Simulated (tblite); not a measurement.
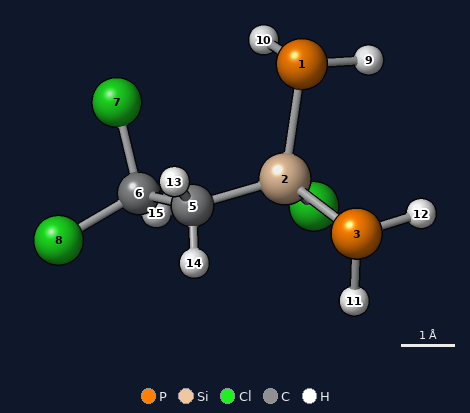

*The starting structure (ball-and-stick view, seen at a tilt; atoms are numbered from 1 in the order of the input).*

# Geometry relaxation, with input and output: C2H7Cl3P2Si

System: C2H7Cl3P2Si.
Method: GFN2-xTB geometry optimisation, gas phase (tblite 0.8.0).

It belongs to a series of runs on one base structure; here: H on C replaced by CHCl2.

Log:
```
step      E/eV     max force
  0    -769.76358    1.629
  1    -769.87459    0.796
  2    -769.93292    0.492
  3    -769.95526    0.430
  4    -769.97168    0.311
  5    -769.97761    0.213
  6    -769.98120    0.169
  7    -769.98468    0.183
  8    -769.98898    0.232
  9    -769.99433    0.267
 10    -769.99968    0.187
 11    -770.00380    0.154
 12    -770.00728    0.198
 13    -770.01087    0.179
 14    -770.01418    0.159
 15    -770.01687    0.130
 16    -770.01873    0.098
 17    -770.01992    0.110
 18    -770.02087    0.099
 19    -770.02175    0.072
 20    -770.02258    0.078
 21    -770.02348    0.112
 22    -770.02459    0.132
 23    -770.02576    0.111
 24    -770.02670    0.069
 25    -770.02731    0.056
 26    -770.02783    0.070
 27    -770.02865    0.074
 28    -770.03018    0.125
 29    -770.03268    0.152
 30    -770.03543    0.137
 31    -770.03809    0.131
 32    -770.04087    0.123
 33    -770.04366    0.156
 34    -770.04801    0.196
 35    -770.05286    0.197
 36    -770.05533    0.235
 37    -770.05929    0.183
 38    -770.06172    0.114
 39    -770.06376    0.108
 40    -770.06720    0.110
 41    -770.06890    0.080
 42    -770.06984    0.058
 43    -770.07045    0.059
 44    -770.07120    0.101
 45    -770.07216    0.118
 46    -770.07380    0.098
 47    -770.07502    0.073
 48    -770.07609    0.081
 49    -770.07712    0.071
 50    -770.07821    0.078
 51    -770.07910    0.070
 52    -770.07972    0.072
 53    -770.08016    0.060
 54    -770.08057    0.060
 55    -770.08099    0.049
 56    -770.08136    0.040
 57    -770.08160    0.046
 58    -770.08178    0.040
 59    -770.08194    0.031
 60    -770.08210    0.030
 61    -770.08226    0.036
 62    -770.08242    0.037
 63    -770.08255    0.026
 64    -770.08263    0.023
 65    -770.08270    0.025
 66    -770.08278    0.027
 67    -770.08290    0.031
 68    -770.08307    0.034
 69    -770.08323    0.028
 70    -770.08332    0.021
 71    -770.08337    0.018
 72    -770.08341    0.017
 73    -770.08346    0.019
 74    -770.08351    0.018
 75    -770.08356    0.018
 76    -770.08361    0.017
 77    -770.08366    0.019
 78    -770.08371    0.019
 79    -770.08375    0.015
 80    -770.08377    0.008
```

Trajectory as extended XYZ (Å, eV, eV/Å), 14 of the 81 frames kept, from step=0 to step=80:
```
15
Properties=species:S:1:pos:R:3:forces:R:3 step=0 energy=-769.76358
P    -1.4681   -0.3253    1.9435   -0.3860  -0.5190   0.9010
Si   -0.7166    0.1501   -0.0831   -1.1340  -1.1130  -0.1390
P    -1.8242    1.9242   -0.7840   -0.8090   0.7920  -0.6810
Cl   -1.1664   -1.3920   -1.3438    0.1970  -0.3090  -0.2650
C     1.1035    0.5019   -0.1003    1.4970   0.5070  -0.3940
C     2.0458   -0.6958   -0.0974    0.0020   0.6250   0.2380
Cl    2.1001   -1.5001    1.4911   -0.1840   0.0880  -0.1320
Cl    3.7152   -0.1435   -0.4867   -0.1500  -0.0830   0.0080
H    -2.7273   -0.8437    1.5516    0.5890   0.1460   0.0410
H    -0.8645   -1.5885    2.0963   -0.2740   0.4130  -0.1900
H    -1.5263    1.7964   -2.1627   -0.1640  -0.0860   0.5610
H    -3.1046    1.3056   -0.8892    0.7570   0.1900   0.0000
H     1.3545    1.1930    0.7189    0.0150  -0.3020  -0.1860
H     1.2923    1.0650   -1.0361    0.1170  -0.2140   0.3500
H     1.7821   -1.4392   -0.8401   -0.0720  -0.1350  -0.1110
15
Properties=species:S:1:pos:R:3:forces:R:3 step=6 energy=-769.98120
P    -1.4841   -0.3301    2.0241    0.0450  -0.0470  -0.0850
Si   -0.7723    0.1073   -0.0803    0.0110  -0.0030  -0.0170
P    -1.8478    1.9868   -0.7944    0.0490  -0.1250   0.0040
Cl   -1.1365   -1.4446   -1.3853    0.1540   0.0350   0.0600
C     1.1166    0.5134   -0.1188    0.0590   0.0250  -0.0480
C     2.0490   -0.6724   -0.1009   -0.0820   0.0170  -0.0100
Cl    2.0671   -1.4835    1.4818   -0.1200   0.0700  -0.0020
Cl    3.7210   -0.1532   -0.4880   -0.0270  -0.0200   0.0230
H    -2.6885   -0.8467    1.5578    0.0230   0.0020   0.0940
H    -0.8883   -1.5790    2.0795   -0.0390   0.0000   0.0160
H    -1.5465    1.7798   -2.1343   -0.0150  -0.0030   0.0540
H    -3.0590    1.3157   -0.9033    0.0340   0.0840  -0.0080
H     1.3633    1.1758    0.7136   -0.0670  -0.0380  -0.0420
H     1.3209    1.0692   -1.0370   -0.0240   0.0110   0.0200
H     1.7807   -1.4305   -0.8364   -0.0030  -0.0080  -0.0590
15
Properties=species:S:1:pos:R:3:forces:R:3 step=12 energy=-770.00728
P    -1.4574   -0.3363    2.0216    0.0410  -0.0030   0.0310
Si   -0.7657    0.0857   -0.0865    0.0080   0.0990   0.0170
P    -1.8198    1.9729   -0.7774    0.0280   0.0280   0.0160
Cl   -1.0323   -1.4656   -1.3814    0.0130  -0.1630  -0.1110
C     1.1090    0.5225   -0.1461   -0.0280   0.0440   0.0030
C     2.0257   -0.6688   -0.1195   -0.0090   0.0320   0.0000
Cl    1.9764   -1.4405    1.4793   -0.0350  -0.0640  -0.0040
Cl    3.7080   -0.1715   -0.4712    0.0530  -0.0100   0.0330
H    -2.6775   -0.8480    1.6103   -0.0790   0.0560  -0.0020
H    -0.9066   -1.5978    2.0835    0.0770  -0.0810   0.0300
H    -1.5502    1.7679   -2.1158    0.0980   0.0170  -0.0860
H    -3.0469    1.3561   -0.9084   -0.1100  -0.0240   0.0830
H     1.3374    1.1654    0.7035    0.0300   0.0550  -0.0220
H     1.3213    1.0931   -1.0512   -0.0520   0.0180  -0.0160
H     1.7740   -1.4270   -0.8626   -0.0360  -0.0040   0.0280
15
Properties=species:S:1:pos:R:3:forces:R:3 step=18 energy=-770.02087
P    -1.4327   -0.3546    2.0226    0.0390   0.0230   0.0010
Si   -0.7669    0.0757   -0.0968    0.0160  -0.0970  -0.0130
P    -1.8100    1.9663   -0.7799    0.0130   0.0370   0.0210
Cl   -0.9698   -1.5069   -1.3967   -0.0140   0.0370   0.0290
C     1.1024    0.5382   -0.1586   -0.0240  -0.0030   0.0150
C     2.0110   -0.6582   -0.1248    0.0360   0.0030   0.0030
Cl    1.9186   -1.4376    1.4696    0.0070  -0.0330   0.0010
Cl    3.7102   -0.1874   -0.4462   -0.0390  -0.0120   0.0460
H    -2.6835   -0.8238    1.6423    0.0250   0.0180   0.0040
H    -0.8978   -1.6263    2.0932   -0.0270  -0.0290  -0.0300
H    -1.5255    1.7692   -2.1206   -0.0320  -0.0140  -0.0130
H    -3.0585    1.3784   -0.8836    0.0070  -0.0090  -0.0200
H     1.3346    1.1829    0.6881    0.0040   0.0560  -0.0050
H     1.3040    1.1104   -1.0647   -0.0040  -0.0190  -0.0290
H     1.7594   -1.4185   -0.8659   -0.0080   0.0410  -0.0100
15
Properties=species:S:1:pos:R:3:forces:R:3 step=25 energy=-770.02731
P    -1.3931   -0.3647    2.0256   -0.0010  -0.0310   0.0130
Si   -0.7607    0.0563   -0.1011   -0.0300   0.0080  -0.0090
P    -1.7956    1.9581   -0.7759   -0.0280  -0.0070  -0.0240
Cl   -0.9544   -1.5243   -1.4022   -0.0140   0.0440   0.0320
C     1.0981    0.5496   -0.1589   -0.0010  -0.0200  -0.0180
C     2.0041   -0.6479   -0.1159    0.0170  -0.0120   0.0080
Cl    1.8910   -1.4621    1.4630   -0.0330   0.0280  -0.0310
Cl    3.7081   -0.1941   -0.4013    0.0290   0.0310   0.0130
H    -2.6655   -0.7878    1.6652   -0.0040   0.0440   0.0170
H    -0.9142   -1.6593    2.0762   -0.0040  -0.0210  -0.0210
H    -1.5355    1.7628   -2.1226    0.0090  -0.0070   0.0070
H    -3.0524    1.3883   -0.8802    0.0020  -0.0090   0.0220
H     1.3289    1.2239    0.6660   -0.0070  -0.0300  -0.0040
H     1.2877    1.0967   -1.0836    0.0310  -0.0080  -0.0120
H     1.7489   -1.3876   -0.8763    0.0350  -0.0090   0.0080
15
Properties=species:S:1:pos:R:3:forces:R:3 step=31 energy=-770.03809
P    -1.3147   -0.4108    2.0498    0.0090  -0.0170  -0.0730
Si   -0.7601    0.0568   -0.0937    0.0400   0.0270   0.0420
P    -1.7955    1.9537   -0.7812   -0.0080   0.0150   0.0190
Cl   -0.9647   -1.5153   -1.3873   -0.0390  -0.0720  -0.0600
C     1.0976    0.5502   -0.1853   -0.0100   0.0300  -0.0260
C     2.0131   -0.6368   -0.1080   -0.0430   0.0400  -0.0420
Cl    1.8052   -1.4778    1.4374    0.0590  -0.0140   0.0670
Cl    3.7314   -0.1596   -0.2998   -0.1060  -0.0390   0.0430
H    -2.6430   -0.6703    1.7293    0.0350   0.0000   0.0620
H    -0.9610   -1.7491    2.0063   -0.0940   0.0360  -0.0320
H    -1.5509    1.7335   -2.1268    0.0030  -0.0150   0.0050
H    -3.0515    1.3821   -0.8570   -0.0350  -0.0130   0.0070
H     1.3019    1.2521    0.6234    0.1000  -0.0180  -0.0440
H     1.2979    1.0549   -1.1315   -0.0330   0.0920   0.0350
H     1.7897   -1.3557   -0.8977    0.1200  -0.0530  -0.0010
15
Properties=species:S:1:pos:R:3:forces:R:3 step=37 energy=-770.05929
P    -1.1988   -0.4868    2.0573   -0.1010  -0.1130  -0.0700
Si   -0.7540    0.0617   -0.0908   -0.0070  -0.0840  -0.0720
P    -1.8104    1.9453   -0.7818    0.0270   0.0230   0.0540
Cl   -1.0129   -1.5170   -1.3835    0.0170   0.0290   0.0040
C     1.0982    0.5576   -0.2370    0.0350  -0.0430   0.0320
C     2.0144   -0.6254   -0.1054    0.1440  -0.0020  -0.0150
Cl    1.7145   -1.4941    1.4212   -0.0220   0.0480  -0.0850
Cl    3.7254   -0.1136   -0.1230    0.0980   0.0530  -0.0010
H    -2.5829   -0.4925    1.8621    0.1470   0.0010   0.0610
H    -1.0965   -1.8624    1.8737   -0.0920   0.1580  -0.0050
H    -1.5795    1.6804   -2.1203   -0.0150   0.0120  -0.0340
H    -3.0615    1.3637   -0.8214   -0.0710  -0.0220  -0.0030
H     1.3251    1.2837    0.5435    0.0030  -0.0110   0.0420
H     1.2965    1.0484   -1.1914   -0.0320  -0.0470  -0.0020
H     1.9178   -1.3411   -0.9251   -0.1330  -0.0020   0.0920
15
Properties=species:S:1:pos:R:3:forces:R:3 step=43 energy=-770.07045
P    -1.1548   -0.5211    2.0448   -0.0140  -0.0170   0.0190
Si   -0.7462    0.0486   -0.1018   -0.0130  -0.0140  -0.0310
P    -1.8156    1.9344   -0.7743   -0.0120  -0.0270  -0.0090
Cl   -1.0278   -1.5219   -1.3936    0.0420   0.0100  -0.0220
C     1.1072    0.5553   -0.2489   -0.0050  -0.0020   0.0000
C     2.0377   -0.6147   -0.1034   -0.0210  -0.0190   0.0430
Cl    1.6817   -1.4942    1.4035    0.0360  -0.0010   0.0180
Cl    3.7443   -0.0870   -0.0555   -0.0160  -0.0160  -0.0550
H    -2.5371   -0.4213    1.9301    0.0140   0.0400   0.0060
H    -1.1829   -1.8858    1.8137   -0.0230   0.0160  -0.0030
H    -1.6012    1.6667   -2.1167   -0.0050   0.0370  -0.0030
H    -3.0723    1.3565   -0.8091   -0.0030  -0.0080   0.0260
H     1.3354    1.2939    0.5196   -0.0480  -0.0020   0.0300
H     1.2856    1.0334   -1.2126    0.0340  -0.0180  -0.0190
H     1.9414   -1.3348   -0.9178    0.0330   0.0220  -0.0010
15
Properties=species:S:1:pos:R:3:forces:R:3 step=49 energy=-770.07712
P    -1.1345   -0.5354    2.0364    0.0270  -0.0020  -0.0480
Si   -0.7459    0.0301   -0.1213    0.0130   0.0300   0.0430
P    -1.8248    1.9182   -0.7662   -0.0260   0.0100  -0.0090
Cl   -1.0004   -1.5284   -1.4259    0.0210  -0.0260  -0.0300
C     1.1070    0.5500   -0.2512   -0.0100  -0.0290   0.0090
C     2.0438   -0.6140   -0.0897    0.0070   0.0130  -0.0580
Cl    1.6938   -1.4910    1.4155    0.0210  -0.0080   0.0270
Cl    3.7496   -0.0812   -0.0623    0.0130   0.0260   0.0160
H    -2.5105   -0.3588    1.9729   -0.0270   0.0520  -0.0240
H    -1.2533   -1.8898    1.7807    0.0090  -0.0240   0.0140
H    -1.6204    1.6865   -2.1186   -0.0390   0.0030   0.0450
H    -3.0858    1.3441   -0.7882    0.0470  -0.0060  -0.0160
H     1.3111    1.2906    0.5240   -0.0100  -0.0050  -0.0450
H     1.3010    1.0169   -1.2192    0.0010   0.0140   0.0700
H     1.9650   -1.3296   -0.9087   -0.0480  -0.0460   0.0050
15
Properties=species:S:1:pos:R:3:forces:R:3 step=55 energy=-770.08099
P    -1.1350   -0.5320    2.0244   -0.0060   0.0140   0.0050
Si   -0.7458    0.0234   -0.1317    0.0030  -0.0130  -0.0200
P    -1.8304    1.9166   -0.7572    0.0110  -0.0020   0.0330
Cl   -0.9689   -1.5342   -1.4489   -0.0030   0.0100   0.0030
C     1.1047    0.5412   -0.2453    0.0040   0.0190  -0.0040
C     2.0455   -0.6195   -0.0896   -0.0080   0.0020  -0.0030
Cl    1.7218   -1.4857    1.4296   -0.0120   0.0040   0.0120
Cl    3.7490   -0.0787   -0.0882    0.0010   0.0020  -0.0030
H    -2.5103   -0.3304    1.9667    0.0220   0.0120  -0.0270
H    -1.2684   -1.8884    1.7860   -0.0060  -0.0140  -0.0030
H    -1.6378    1.7041   -2.1110    0.0010  -0.0040  -0.0180
H    -3.0835    1.3337   -0.7856   -0.0260  -0.0200   0.0060
H     1.2960    1.2818    0.5311    0.0350  -0.0100   0.0330
H     1.3093    1.0208   -1.2027   -0.0110   0.0110  -0.0250
H     1.9495   -1.3446   -0.8993   -0.0060  -0.0120   0.0100
15
Properties=species:S:1:pos:R:3:forces:R:3 step=62 energy=-770.08242
P    -1.1325   -0.5308    2.0175   -0.0120   0.0070   0.0030
Si   -0.7416    0.0191   -0.1380    0.0160   0.0040  -0.0060
P    -1.8394    1.9083   -0.7480    0.0000   0.0130   0.0150
Cl   -0.9633   -1.5313   -1.4616    0.0010   0.0010   0.0020
C     1.1081    0.5407   -0.2427    0.0130  -0.0070   0.0020
C     2.0470   -0.6220   -0.0894    0.0050  -0.0080   0.0140
Cl    1.7317   -1.4757    1.4420    0.0010   0.0220  -0.0300
Cl    3.7500   -0.0765   -0.1044   -0.0180  -0.0290   0.0010
H    -2.5030   -0.3072    1.9488    0.0030   0.0020  -0.0030
H    -1.2859   -1.8862    1.7829    0.0000  -0.0070  -0.0040
H    -1.6490    1.7128   -2.1053    0.0020  -0.0070  -0.0050
H    -3.0892    1.3172   -0.7796   -0.0130  -0.0180   0.0060
H     1.3063    1.2694    0.5441   -0.0080   0.0120  -0.0140
H     1.3117    1.0264   -1.1979    0.0070   0.0060   0.0100
H     1.9448   -1.3563   -0.8902    0.0020   0.0100   0.0090
15
Properties=species:S:1:pos:R:3:forces:R:3 step=68 energy=-770.08307
P    -1.1331   -0.5306    2.0127    0.0230  -0.0070  -0.0040
Si   -0.7347    0.0194   -0.1419   -0.0200  -0.0010   0.0110
P    -1.8477    1.9038   -0.7401   -0.0020  -0.0060  -0.0070
Cl   -0.9561   -1.5303   -1.4670    0.0070   0.0080   0.0040
C     1.1132    0.5436   -0.2423    0.0010   0.0140  -0.0110
C     2.0475   -0.6222   -0.0888    0.0020   0.0020   0.0030
Cl    1.7294   -1.4654    1.4439   -0.0030  -0.0210   0.0260
Cl    3.7532   -0.0913   -0.1096    0.0150  -0.0010  -0.0010
H    -2.4996   -0.2933    1.9385   -0.0270  -0.0070   0.0000
H    -1.2952   -1.8863    1.7789   -0.0040   0.0190  -0.0040
H    -1.6546    1.7138   -2.0987   -0.0120   0.0020   0.0110
H    -3.0931    1.3005   -0.7711    0.0120  -0.0080  -0.0010
H     1.3078    1.2731    0.5445    0.0060  -0.0020   0.0030
H     1.3188    1.0321   -1.1948    0.0120   0.0060  -0.0220
H     1.9399   -1.3588   -0.8862   -0.0090   0.0040  -0.0100
15
Properties=species:S:1:pos:R:3:forces:R:3 step=74 energy=-770.08351
P    -1.1360   -0.5267    2.0118   -0.0170   0.0060   0.0020
Si   -0.7313    0.0240   -0.1407    0.0090   0.0060  -0.0020
P    -1.8539    1.9023   -0.7357   -0.0080  -0.0050  -0.0070
Cl   -0.9539   -1.5252   -1.4658    0.0070   0.0020   0.0000
C     1.1183    0.5476   -0.2439   -0.0040   0.0030   0.0090
C     2.0477   -0.6225   -0.0874   -0.0080   0.0030  -0.0100
Cl    1.7286   -1.4636    1.4481   -0.0020   0.0020  -0.0050
Cl    3.7573   -0.1039   -0.1140    0.0010   0.0020   0.0030
H    -2.5048   -0.2954    1.9284    0.0070   0.0000   0.0070
H    -1.2958   -1.8813    1.7762    0.0060  -0.0070  -0.0050
H    -1.6608    1.7133   -2.0937   -0.0050   0.0070  -0.0020
H    -3.0923    1.2852   -0.7677    0.0020  -0.0010   0.0040
H     1.3128    1.2756    0.5439    0.0110   0.0070   0.0020
H     1.3275    1.0361   -1.1965    0.0000  -0.0160   0.0060
H     1.9321   -1.3576   -0.8851    0.0010  -0.0110   0.0000
15
Properties=species:S:1:pos:R:3:forces:R:3 step=80 energy=-770.08377
P    -1.1406   -0.5240    2.0112    0.0020  -0.0070   0.0000
Si   -0.7276    0.0291   -0.1397   -0.0010   0.0050   0.0010
P    -1.8607    1.9006   -0.7345   -0.0020   0.0080   0.0020
Cl   -0.9448   -1.5204   -1.4662    0.0050   0.0030   0.0010
C     1.1223    0.5503   -0.2426    0.0030  -0.0040  -0.0020
C     2.0466   -0.6239   -0.0876    0.0030  -0.0030   0.0060
Cl    1.7257   -1.4617    1.4494    0.0000  -0.0020  -0.0020
Cl    3.7579   -0.1108   -0.1157   -0.0010  -0.0040   0.0000
H    -2.5096   -0.2949    1.9271    0.0050  -0.0010  -0.0030
H    -1.2954   -1.8790    1.7710    0.0000   0.0050   0.0020
H    -1.6691    1.7174   -2.0934   -0.0060  -0.0010  -0.0020
H    -3.0932    1.2724   -0.7628   -0.0040   0.0010  -0.0040
H     1.3238    1.2793    0.5428   -0.0020  -0.0020  -0.0030
H     1.3334    1.0335   -1.1972   -0.0070   0.0020  -0.0020
H     1.9269   -1.3601   -0.8840    0.0040   0.0020   0.0060
```

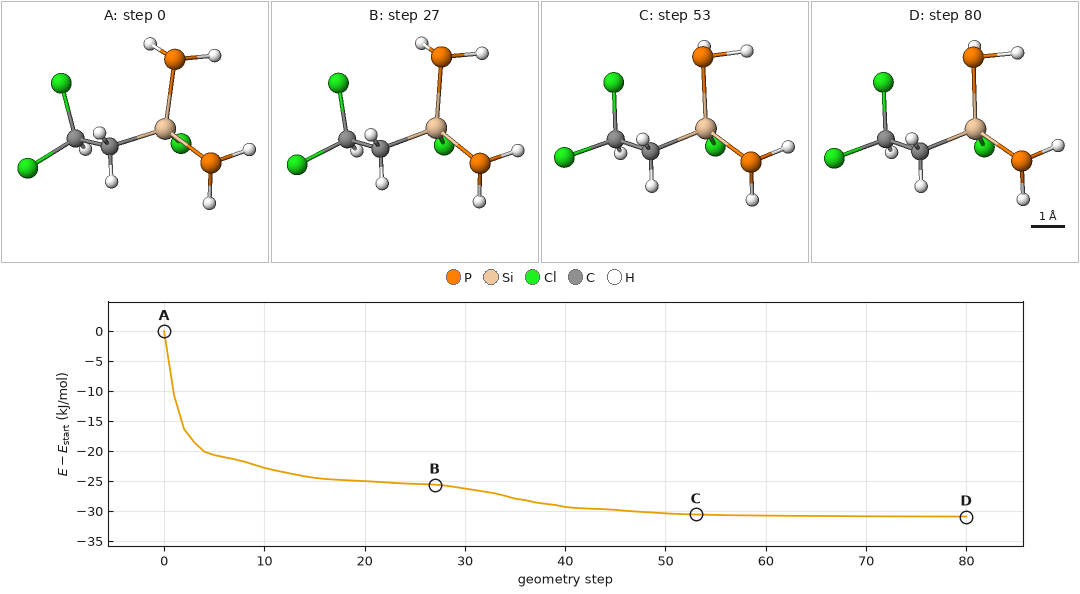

*Frames of the relaxation (ball-and-stick view, seen at a tilt) above the curves, on which the letters mark them (steps are counted from 0).*

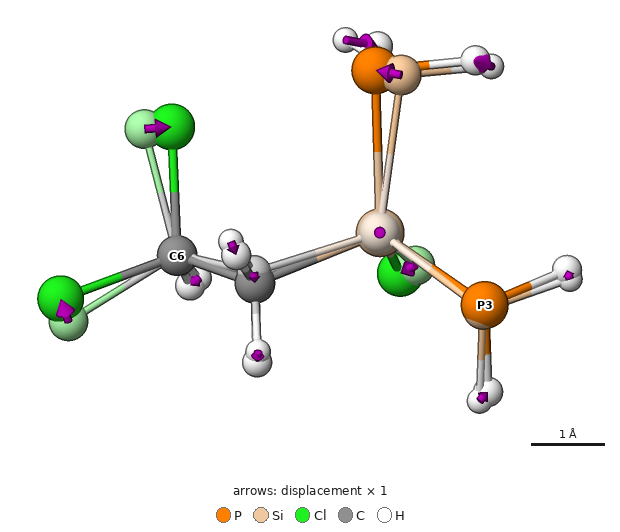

*Start (faint) and end (solid) with the displacements as pink arrows, at true length (ball-and-stick view, seen at a tilt). The two geometries are laid on each other by the best rigid fit.*

The atom that moves furthest after the best rigid fit is H9 (0.70 Å). Largest moves by element: H 0.70 Å, P 0.39 Å, Cl 0.38 Å, C 0.15 Å, Si 0.13 Å. Distances before and after: Si2–C5 1.854 → 1.925 Å, Si2–P3 2.206 → 2.267 Å, P1–Si2 2.213 → 2.259 Å, P3–H12 1.426 → 1.384 Å. Among the angles that change: P3–Si2–Cl4 107.5° → 113.6°, P3–Si2–C5 109.7° → 104.1°, P1–Si2–C5 112.5° → 107.0°. Over 80 geometry steps the energy falls by 30.9 kJ/mol. The largest force component goes from 1.5 to 0.008 eV/Å. (Atoms are counted from 1 in the order of the input.)

This output came from the following input.

The input:
```
{"job": {"kind": "relax", "xc": "GFN2-xTB", "basis": "xTB"}, "charge": 0, "multiplicity": 1}
P     -1.468100    -0.325300     1.943500
Si    -0.716600     0.150100    -0.083100
P     -1.824200     1.924200    -0.784000
Cl    -1.166400    -1.392000    -1.343800
C      1.103500     0.501900    -0.100300
C      2.045800    -0.695800    -0.097400
Cl     2.100100    -1.500100     1.491100
Cl     3.715200    -0.143500    -0.486700
H     -2.727300    -0.843700     1.551600
H     -0.864500    -1.588500     2.096300
H     -1.526300     1.796400    -2.162700
H     -3.104600     1.305600    -0.889200
H      1.354500     1.193000     0.718900
H      1.292300     1.065000    -1.036100
H      1.782100    -1.439200    -0.840100
```

The first line tells a small driver script what to run in tblite; the rest is the geometry in Å.

Launch command:
```bash
OMP_NUM_THREADS=1 python <driver script> task.json out
```

Key numbers:

- outcome: converged
- total energy: −770.0838 eV
- hardware: 1 CPU thread, shared host
- wall time: 2 s
- peak memory: 0.18 GiB

Hardware used: one thread of AMD EPYC 7R43. The machine was shared with other jobs.
